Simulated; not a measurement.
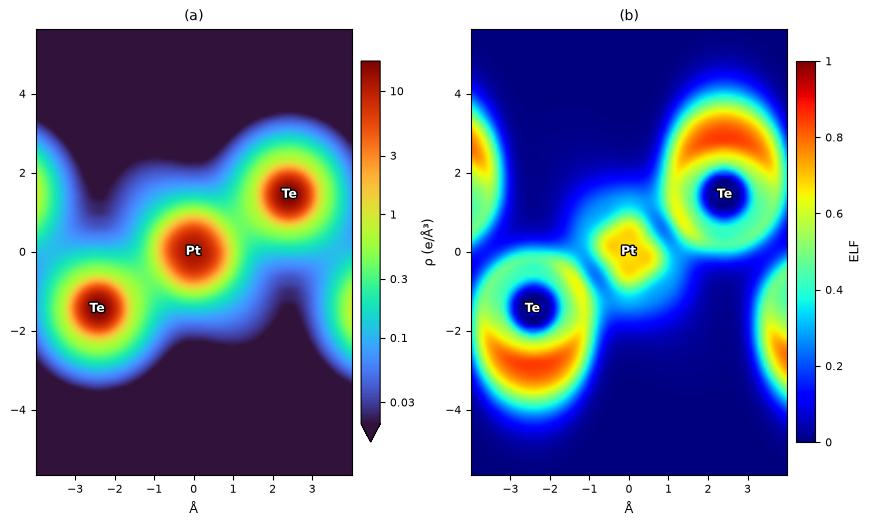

Te₂Pt (slab). (a) valence pseudo-density; (b) ELF on the (110) plane of the calculation cell, a cut from vacuum to vacuum.

Not relaxed (largest force 1.3 eV/Å).

Method: DFT PBE+D3(BJ), scalar-relativistic, plane waves, PAW.

Read the bonding off the picture.

The plane passes through Pt and Te nuclei.
Te–Pt (2.83 Å): the density is about 0.4 e/Å³ at the midpoint; the ELF peaks at about 0.65 in the valence shell of Te, 1.2 Å from its nucleus, and is about 0.55 at the midpoint.
The density dies away to nearly zero in the vacuum.
The features right at Pt lie inside the PAW spheres, where the map follows smoothed inner orbitals and isn't to be read closely.

Does the calculation give a band gap?

It is gapped, with a Kohn–Sham gap of 0.71 eV on the k-point mesh (the band edges may lie off the mesh, which would make the gap smaller).

The PBE+D3(BJ) single point behind this (3 atoms in its input) took 13 s of wall time on one thread of Arm Neoverse V2, with a peak memory of 0.62 GiB. The host was shared, so the time is rough. The program was a development build.
